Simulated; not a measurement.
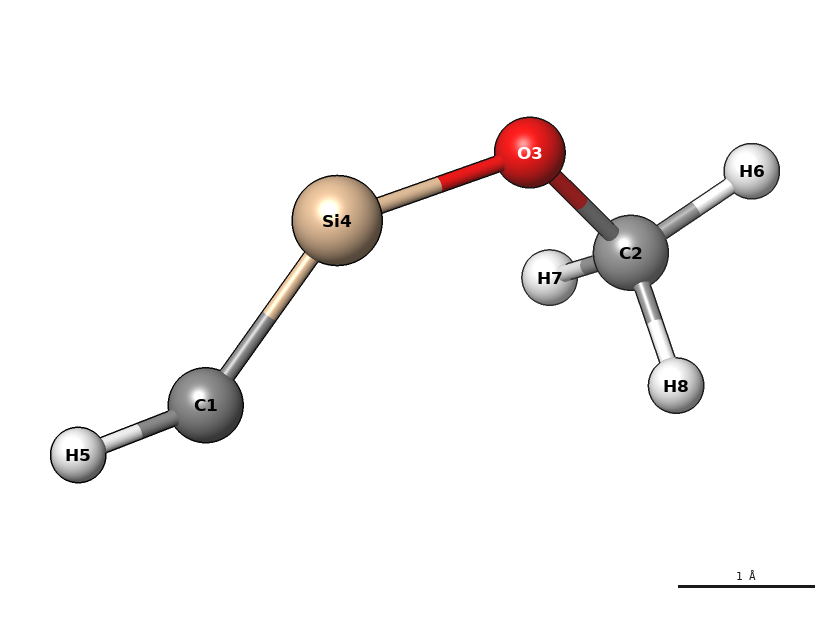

Computed geometry: PBE-D4/def2-SVP optimisation. No frequency run is at hand to confirm it as a minimum.

Estimate the angles Si4–C1–H5, O3–C2–H6, O3–C2–H7, H6–C2–H7, H7–C2–H8, C2–O3–Si4, C1–Si4–O3.

```csv
angle,degrees
Si4–C1–H5,137.0
O3–C2–H6,107.6
O3–C2–H7,111.4
H6–C2–H7,108.9
H7–C2–H8,108.5
C2–O3–Si4,125.2
C1–Si4–O3,134.9
```

The run behind this (8 atoms in its input) needed 17 s (wall time) on 2 threads of Arm Neoverse V2. The host was shared, so the time is rough. The program was a development build.
